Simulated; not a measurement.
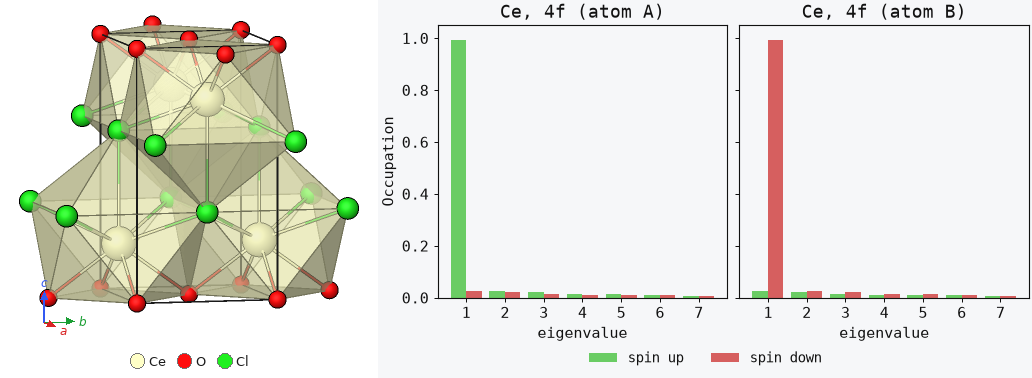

Eigenvalues of the local occupation matrix of the f shell, one panel for each unlike atom (Löwdin-orthogonalised atomic projectors). The structure is drawn too.

The material is CeClO, space group P4/nmm, 6 atoms in the cell, PbFCl type; a = 4.02 Å, b = 4.02 Å, c = 7.09 Å, α = 90.00°, β = 90.00°, γ = 90.00°.

Computed with an electronic-structure code: DFT r2SCAN+U+J, scalar-relativistic, plane waves, PAW, U = 2.5 eV, J = 0.7 eV on Ce atom 1 f; U = 2.5 eV, J = 0.7 eV on Ce atom 2 f, spin-polarised, 5×5×3 k mesh, Gaussian smearing of 0.05 eV.

How many states of the shell are filled, counting eigenvalues over 0.6?

Answer. Counting eigenvalues over 0.6 as filled, Ce (atom A) has 1 filled f state (f¹), 1 up and 0 down; the eigenvalues sum to 1.2; Ce (atom B) has 1 filled f state (f¹), 0 up and 1 down; the eigenvalues sum to 1.2.

The run may have settled in a state above the lowest, so this need not be the ground state. Start of the run: random orbitals: harmonics, high filling. Such runs often end in metastable states, so this need not be the lowest one. The occupations of the open shells lower the symmetry of the state.

The run behind this (6 atoms in its input) took 27 s (wall time) on 8 threads of Arm Neoverse V2, with a peak memory of 0.91 GiB. Command: `dft run input.yaml --threads 8 --pin off --max-ram 12288MiB --backend cpu --events-out ev --progress --plain --runs-dir out`. The host was shared, and the program was a development build.
